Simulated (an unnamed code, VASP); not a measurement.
# Mg4MoSe2 (MoSe2 on Mg): VASP beside the unnamed code, part 2 of 2

Aim: how closely do two programs agree when they are given the same cell, functional and k mesh?  The structure shown is the end of the VASP relaxation below.

VASP 6.6.1 and the unnamed code.

So far: The structure; VASP: relaxation, PBE with D3(BJ).

## (3) the unnamed code: single point, PBE with D3(BJ)

Level of this step: the unnamed code beside VASP: Kohn-Sham DFT, plane waves, PBE with D3(BJ) (unnamed code).

The unnamed code runs on its default PAW (the set named soft_2) files.

The same cell, functional, mesh and smearing now go to the unnamed code, which takes its cutoff from its data sets.

Input file input.yaml:

```yaml
crystal:
  lattice:
    - [3.27764304, 0.0, 0.0]
    - [-1.63882152, 2.83852214, 0.0]
    - [0.0, 0.0, 30.74635041]
  atoms:
    - { symbol: Mg, position: [0.0, 0.0, 0.26019348] }
    - { symbol: Mg, position: [0.33333333, 0.66666667, 0.34354629] }
    - { symbol: Mg, position: [0.0, 0.0, 0.42318634] }
    - { symbol: Mg, position: [0.33333333, 0.66666667, 0.50162411] }
    - { symbol: Mo, position: [0.33333333, 0.66666667, 0.63125116] }
    - { symbol: Se, position: [0.66666667, 0.33333333, 0.57507673] }
    - { symbol: Se, position: [0.66666667, 0.33333333, 0.68581127] }
hamiltonian:
  xc: pbe
  pseudopotentials: { kind: paw }
  dispersion: d3bj
kpoints:
  mp_grid: { grid: [9, 9, 1] }
scf:
  occupations: { method: methfessel_paxton, width: 0.1 }
  n_extra_bands: 5
efield:
  axis: 3
  dipole_correction: true
  ramp_width: 0.04
output:
  forces: true
  eigenvalues: true
```

The run is started by

```console
> dft run input.yaml --threads 4 --pin off --max-ram 9216MiB --backend cpu --events-out ev --progress --plain --runs-dir out
```

Numbers of over 12 decimals in the logs are rounded to 6 here.

What it wrote:

```text
scf.n_extra_bands = 5 over 43 filled bands (N_el = 86.0): the run solves 48 bands
Engine: dft, aarch64-unknown-linux-gnu
Pseudopotentials: kind: paw
Pseudopotential: Mg, paw, valence charge 10, recommended cutoff 420 eV (normal), Mg.paw
Pseudopotential: Mo, paw, valence charge 14, recommended cutoff 420 eV (normal), Mo.paw
Pseudopotential: Se, paw, valence charge 16, recommended cutoff 420 eV (normal), Se.paw
Functional definition: PBE
  parameter kappa = 0.804
  parameter beta = 0.066725
  exchange = pbe_x(kappa = kappa, mu = beta*pi^2/3)
  correlation = pbe_c(beta = beta)
Crystal: 7 atoms, lattice volume = 286.054 Å³
Basis set: ecut = 420 eV, 5707 PW (Γ), exchange–correlation on 48×48×432 points (8 copies of the dense FFT grid, shifted against one another)
Bands: 48, of which v1, the nominal top of the filled ones, is band 43 counted from 1 (42 counted from 0)
Symmetry: 6 space group operations
Space group: P3m1 (ITA 156), of the structure as read, at distance tolerance 6.6e-5 Å
k-points: 12 of 81 (time reversal used)
Non-local potential: Mg, projectors of the file, l = 0: 3, l = 1: 2, l = 2: 1
Non-local potential: Mo, projectors of the file, l = 0: 3, l = 1: 2, l = 2: 2, l = 3: 1
Non-local potential: Se, projectors of the file, l = 0: 2, l = 1: 2, l = 2: 3, l = 3: 1
PAW form: soft (Blöchl's): semilocal exchange-correlation on the pseudo side does not see the compensation charge
PAW one-centre angular grid: Mg, 110 points (default); XC on 64 Gauss nodes
PAW one-centre angular grid: Mo, 590 points (default); XC on 64 Gauss nodes
PAW one-centre angular grid: Se, 590 points (default); XC on 64 Gauss nodes
Initial density: superposition of atomic densities (neutral atoms: chi_scale 0, normalization atom), corrected by the library's trained network
Initial wavefunctions: pseudopotential atomic-orbital guess
Functional: x = pbe(κ = 0.804, μ = 0.219515), c = pbe(β = 0.066725)
SCF iter   1: F=—  HF=-23593.208019 eV  |F-HF|=—  |Δ(HF+E_count)|=         —  Δρ=6.54e-3  dr2=4.84e0  ethr=1.77e-3  p=-0.049 e·Å  D=-3.11e-2 V/Å  ΔV_dip=0.96 eV  dr2_dipole=2.30e0  V_vac-E_F(+/−)=4.51/3.55 eV  ⟨swp⟩=8.5  Hψ=2457  notcnv=0
efield: sawtooth ramp at fractional position 0.9530 (placed from the atoms, in the widest stretch of the axis that holds none; the zero of the levels goes with the place), width 0.0400; the density the first Hamiltonian is built on has a dipole p = -0.049 e·Å; the dipole correction subtracts the counter field D = -3.11e-2 V/Å, which shifts the + side's vacuum level by +0.96 eV against the − side's; the planar-averaged density in the ramp window peaks in size at 1.8e-5 e/Å³
preconditioner: auto → LDOS  [metal: Δε(μ)=0.030 eV  Ē_g=6.266 eV  σ=0.100 eV  W_gap=0.25  n_scr=38 (ndim 8)  ℏωp=11.2 eV  f_vac=0.461  D(μ)=3.83/eV (n_scr^D=14)  β→1.0]
SCF iter   2: F=—  HF=-23593.138737 eV  |F-HF|=—  |Δ(HF+E_count)|=   6.93e-2  S|Δr|=    0.00e0  Δρ=5.28e-3  dr2=8.26e-1  ethr=1.77e-3  p=-0.056 e·Å  D=-3.53e-2 V/Å  ΔV_dip=1.08 eV  dr2_dipole=2.71e-1  V_vac-E_F(+/−)=4.77/3.69 eV  ⟨swp⟩=2.9  Hψ=821  notcnv=0  defer=4
SCF iter   3: F=—  HF=-23593.080125 eV  |F-HF|=—  |Δ(HF+E_count)|=   5.86e-2  S|Δr|=    0.00e0  Δρ=2.73e-3  dr2=1.28e-1  ethr=9.61e-4  p=-0.025 e·Å  D=-1.61e-2 V/Å  ΔV_dip=0.50 eV  dr2_dipole=1.48e-2  V_vac-E_F(+/−)=4.14/3.65 eV  ⟨swp⟩=2.8  Hψ=736  notcnv=0  defer=4
SCF iter   4: F=—  HF=-23593.073023 eV  |F-HF|=—  |Δ(HF+E_count)|=   7.10e-3  S|Δr|=    0.00e0  Δρ=6.37e-4  dr2=1.13e-2  ethr=1.48e-4  p=-0.031 e·Å  D=-1.94e-2 V/Å  ΔV_dip=0.60 eV  dr2_dipole=1.33e-4  V_vac-E_F(+/−)=4.23/3.63 eV  ⟨swp⟩=1.8  Hψ=736  notcnv=0  defer=3
SCF iter   5: F=—  HF=-23593.072281 eV  |F-HF|=—  |Δ(HF+E_count)|=   7.41e-4  S|Δr|=    0.00e0  Δρ=3.24e-4  dr2=2.74e-3  ethr=1.32e-5  p=-0.031 e·Å  D=-1.94e-2 V/Å  ΔV_dip=0.60 eV  dr2_dipole=2.69e-4  V_vac-E_F(+/−)=4.20/3.60 eV  ⟨swp⟩=2.0  Hψ=744  notcnv=0  defer=3
SCF iter   6: F=—  HF=-23593.072174 eV  |F-HF|=—  |Δ(HF+E_count)|=   1.07e-4  S|Δr|=    0.00e0  Δρ=1.07e-4  dr2=2.94e-4  ethr=3.19e-6  p=-0.031 e·Å  D=-1.97e-2 V/Å  ΔV_dip=0.61 eV  dr2_dipole=5.11e-6  V_vac-E_F(+/−)=4.19/3.58 eV  ⟨swp⟩=1.8  Hψ=609  notcnv=0  defer=3
SCF iter   7: F=—  HF=-23593.072168 eV  |F-HF|=—  |Δ(HF+E_count)|=   6.46e-6  S|Δr|=    0.00e0  Δρ=4.32e-5  dr2=1.40e-4  ethr=3.42e-7  p=-0.032 e·Å  D=-1.99e-2 V/Å  ΔV_dip=0.61 eV  dr2_dipole=1.05e-4  V_vac-E_F(+/−)=4.18/3.57 eV  ⟨swp⟩=2.0  Hψ=682  notcnv=0  defer=3
SCF iter   8: F=—  HF=-23593.072171 eV  |F-HF|=—  |Δ(HF+E_count)|=   3.00e-6  S|Δr|=    0.00e0  Δρ=1.61e-5  dr2=1.70e-5  ethr=1.63e-7  p=-0.032 e·Å  D=-2.01e-2 V/Å  ΔV_dip=0.62 eV  dr2_dipole=4.68e-6  V_vac-E_F(+/−)=4.19/3.57 eV  ⟨swp⟩=1.2  Hψ=576  notcnv=0  defer=3
SCF iter   9: F=—  HF=-23593.072168 eV  |F-HF|=—  |Δ(HF+E_count)|=   3.21e-6  S|Δr|=    0.00e0  Δρ=5.12e-6  dr2=1.55e-6  ethr=1.98e-8  p=-0.032 e·Å  D=-2.02e-2 V/Å  ΔV_dip=0.62 eV  dr2_dipole=3.56e-7  V_vac-E_F(+/−)=4.19/3.57 eV  ⟨swp⟩=1.8  Hψ=678  notcnv=0  defer=3
SCF iter  10: F=-23593.072168 eV  HF=-23593.072168 eV  |F-HF|=1.34e-9  |Δ(HF+E_count)|=   1.82e-9  S|Δr|=    0.00e0  Δρ=1.66e-6  dr2=2.66e-8  ethr=1.16e-10  p=-0.032 e·Å  D=-2.02e-2 V/Å  ΔV_dip=0.62 eV  dr2_dipole=1.76e-10  V_vac-E_F(+/−)=4.19/3.57 eV  ⟨swp⟩=6.6  Hψ=2623  notcnv=0
SCF 1 converged in 10 iterations: F = -23593.072168 eV  dr2 = 2.66e-8
  greatest PAW one-centre occupation: 1.000 electrons in one spin orbital (limit 2), on the Mg atom at site 2 (counted from 0), in its partial waves of l = 0
SCF converged after 10 iterations
Stability not checked: this state was not tested for a lower state beside it, because cold or Methfessel-Paxton smearing, or corrected tetrahedra, fill the levels in a way that the test cannot read (fill_not_monotonic; see scf.lower_state_search)
Free energy (F): -23593.072168 eV
Harris-Foulkes:  -23593.072168 eV  (|F-HF|=1.34e-9)
Internal energy: -23593.067029 eV  (E = F + TS)
E sigma→0 (E₀):  -23593.070883 eV
Entropy (-TS):   -0.005139 eV (-0.734 meV/atom)
Fermi energy:    2.875057 eV
Dipole field:    D = -0.020162 V/Å  (p = -0.031873 e·Å, saw-weighted, corrected)
Work function:   Φ+ = 4.1848 eV   Φ− = 3.5649 eV
Levels:          The Fermi level and band energies are counted from a zero that moves with the ramp; work functions are not
--- Per-component energies (eV) ---
  E_band       = -2841.092917
  E_kinetic    = 979.808802
  E_local      = -111690.047836  (includes V_loc(G=0)·N_el)
  E_nonlocal   = -664.198468
  E_hartree    = 54462.772006
  E_xc         = -506.463279
  E_vxc        = -573.286896  (∫ρ·V_xc dr)
  E_paw        = -8195.077474  (= ΣΔE_a)
  E_vpaw       = 178.867437  (= ΣTr[D̂ρ^β])
  E_aug_tail   = -0.001151  (compensation charges beyond the density's cutoff)
  E_efield     = 0.000321  (sawtooth field / dipole correction)
  E_vefield    = 2.244144  (∫n·V_field dr)
  E_ewald      = 42022.444779
  E_disp       = -2.304731  (pairwise vdW)
  E_smearing   = -0.005139  (= −TS)
  E_closure    = -0.000000  (closes the sum)
  Σ components = -23593.072168   (vs F -23593.072168, Δ=0.00e0)
--- Forces (eV/Å), atoms counted from 1 ---
  atom   1  Mg     0.00000000     0.00000000     0.07082283
  atom   2  Mg     0.00000000    -0.00000000    -0.06861449
  atom   3  Mg    -0.00000000     0.00000000    -0.00463089
  atom   4  Mg     0.00000000    -0.00000000    -0.00759703
  atom   5  Mo     0.00000000     0.00000000     0.00555470
  atom   6  Se    -0.00000000    -0.00000000     0.03340976
  atom   7  Se     0.00000000    -0.00000000    -0.02890515
  max |Σ_I F_I| component: 3.97e-5 eV/Å
--- Band table (eV; the first three rows and the last of 12) ---
  k-point 0: bands = [... 39 lower, 0.5933, 0.5933, 0.9073, 1.4410, 3.5589, 4.1672, 4.1672, 4.7806, ... 1 higher]
  k-point 1: bands = [... 39 lower, 0.3153, 0.3407, 1.0782, 1.5382, 3.2517, 4.0781, 4.1215, 4.2380, ... 1 higher]
  k-point 2: bands = [... 39 lower, 0.1550, 0.2374, 0.9006, 1.8537, 2.9487, 3.7853, 3.9403, 4.6209, ... 1 higher]
  k-point 11: bands = [... 39 lower, 2.2205, 2.2697, 2.3739, 2.7881, 3.0677, 3.1674, 3.2829, 3.9811, ... 1 higher]
```

It took 4.2 s on 4 threads of Arm Neoverse V1, shared host; peak memory 0.66 GiB.

In the SCF lines HF is the Harris–Foulkes energy and dr2 the Hartree energy of the density residual, in eV; the loop may stop once dr2 is under the threshold and the program's other checks hold. Hψ counts applications of the Hamiltonian.

## (4) Differences

Known differences besides the PAW data sets themselves: the data sets hold 86 valence electrons in the unnamed code (default PAW (the set named soft_2) files) and 34 in VASP; the cutoff is 420 eV in the unnamed code and 330 eV in VASP (PREC = Normal). Total energies have different zeros and are not compared.

Forces (eV/Å; atoms numbered as in POSCAR):

```csv
atom,"unnamed code x, y, z","VASP x, y, z"
Mg1,"0.000, 0.000, 0.071","0.000, 0.000, 0.077"
Mg2,"0.000, 0.000, -0.069","0.000, 0.000, -0.067"
Mg3,"0.000, 0.000, -0.005","0.000, 0.000, -0.004"
Mg4,"0.000, 0.000, -0.008","0.000, 0.000, -0.009"
Mo5,"0.000, 0.000, 0.006","0.000, 0.000, 0.000"
Se6,"0.000, 0.000, 0.033","0.000, 0.000, -0.010"
Se7,"0.000, 0.000, -0.029","0.000, 0.000, 0.012"
```

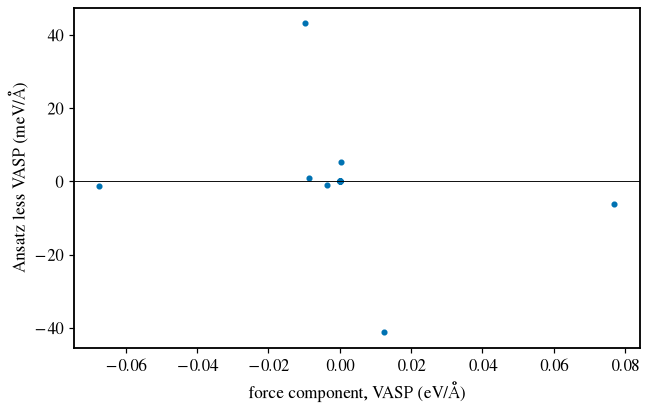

Difference of the force components against their size.

The forces differ by 13 meV/Å r.m.s., which is 58.0 % of the r.m.s. force of 0.02 eV/Å (both taken over all components, held atoms included).

## (5) Further runs

The difference is large enough to ask for its cause, so further runs change the set-up of one program at a time, as the table lists.

```csv
run,r.m.s. force difference (meV/Å)
as above,13
The unnamed code's larger PAW set (cutoff 760 eV),13
norm-conserving potentials (cutoff 1170 eV),12
```

Wall times of the further runs, in the table's order: the unnamed code 16 s and the unnamed code 18 s, on 4 threads of Arm Neoverse V1, shared host.

## (6) What came out

| Quantity | Value |
| --- | --- |
| r.m.s. force difference (single point, PBE with D3(BJ)) | 13 meV/Å |

The r.m.s. force difference is 13 meV/Å (single point, PBE with D3(BJ)), beyond the 12 meV/Å picked in this series as the mark of a large difference. For single point, PBE with D3(BJ): no further run halves the r.m.s. force difference; only the unnamed code's side was varied, and the unnamed code's runs with other potentials lie closer to each other than to VASP, which for this quantity points to VASP's side; this was not tested here. Differences of this kind measure data sets and numerical settings, not the functional's error against experiment.

[Lines on the potential files, build, host, timing and source positions are cut from VASP's logs without a mark.]

[Logs are printed without paths, hosts, clocks, repeated set-up lines and the standing remarks that a program may print on its own settings, such as how far it seeks lower states.]

[Hosts, paths, dates, database ids (printed as entryN), source tags and the programs' standing remarks are cut or masked in the printed files.]
